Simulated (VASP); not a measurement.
## MoH3: pressure against volume scale, fitted and tested on a withheld row

System: MoH3, 3 H and 1 Mo in the cell, space group P-3m1. From the study “A VASP study of MoH3 (PBEsol + D4): structure first, properties next”.

Method: PBEsol with D4; plane waves and PAW (H, Mo_sv); invented cell (VASP 6.6.1). Settings shared by all rows: PAW datasets (H, Mo_sv), PAW release PBE 64, 11×11×7 k-mesh, ENCUT 400 eV, ISMEAR -1, SIGMA 0.05 eV. Spin-orbit coupling is left out; it would split some degenerate bands. With an odd electron count and no spin the cell is a metal by construction. Modes at Γ alone can't show that the crystal is stable at other wave vectors. All values are for a static lattice at zero temperature.

Computed values, one withheld:

```tsv
volume scale	pressure (GPa)
0.94	13.96
0.96	?
0.98	4.22
1	0.01
1.02	-3.80
1.04	-7.25
1.06	-10.37
```

Q: Fit the rows given and predict the pressure at volume scale = 0.96.

**Law.** The bulk modulus is B = −dP/d ln V, and it changes with volume, so the pressure is fitted as a parabola in u = ln(V/1). In symbols, P = c0 + c1 u + c2 u², with pressure in GPa.

**Fit.** Least squares on 6 rows gives c0 = 0.013631, c1 = -200.949 and c2 = 393.673.

```tsv
volume scale	u	computed	fit	computed − fit
0.94	-0.061875	13.96	13.955	0.005
0.98	-0.020203	4.22	4.234	-0.014
1	0	0.01	0.014	-0.004
1.02	0.019803	-3.80	-3.811	0.011
1.04	0.039221	-7.25	-7.262	0.012
1.06	0.058269	-10.37	-10.359	-0.011
```

At V = 1, where u = 0, the slope gives B = −dP/d ln V = 201 GPa. The fit crosses zero pressure at u = 6.8e-5, V = 1.

Shape and fractional positions are held, so this modulus can lie above that of a cell free to relax.

**Prediction.** At volume scale = 0.96, u = -0.040822, so the law predicts 8.873 GPa. The computed value is 8.88 GPa, within one unit of its last digit of the prediction. The row lies between fitted rows, so this is an interpolation. The miss is of the size of the rounding of the printed values.

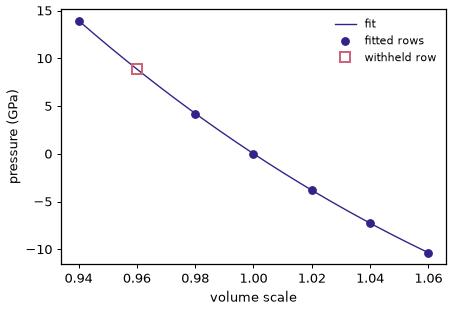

The rows, the fitted law and the withheld row.

Wall times in the study that this comes from, which may hold more runs than are used here (VASP, SCF, PBEsol+D4, MoH3, 4 atoms, k-mesh 11×11×7, cutoff 400 eV): 7 runs, 8.8 to 10 s each, on 2 MPI ranks of AMD EPYC 7R43 (Zen 3), shared host.

[Lines on the potential files, build, host, timing and source positions are cut from VASP's logs without a mark.]

[Logs are printed without paths, hosts, clocks, repeated set-up lines and the standing remarks that a program may print on its own settings, such as how far it seeks lower states.]

[Hosts, paths, dates, database ids (printed as entryN), source tags and the programs' standing remarks are cut or masked in the printed files.]

[A measured line is paired with the nearest computed mode of its activity, which favours agreement.]

[In band tables of VASP the shares of atoms and orbitals are scaled to a sum of 1 inside the atoms' spheres.]
